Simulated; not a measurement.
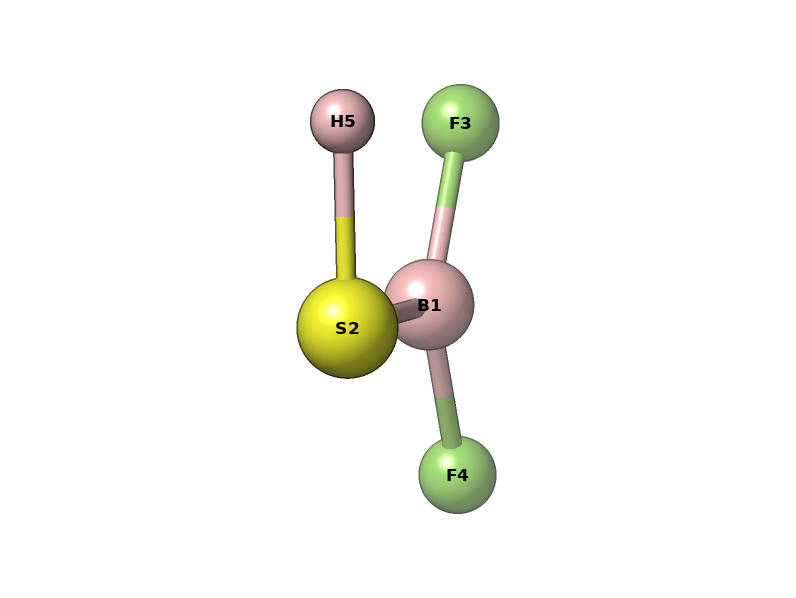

B1 lies behind S2. The molecule seen a little off the S2–B1 bond, S2 in front. Depth is shown by fading: the farther an atom, the more it takes the colour of the background. Computed geometry: PBE0-D4/def2-TZVP optimisation.

What is the torsion angle H5–S2–B1–F3? The sign is positive where the front bond must turn clockwise to cover the back bond.

Answer. 0°, synperiplanar (eclipsed).

Timing: the PBE0-D4/def2-TZVP relaxation behind this (5 atoms in its input) took 8.5 s on 4 threads of Arm Neoverse V1. The host was shared, so the time is rough. The program was a development build.
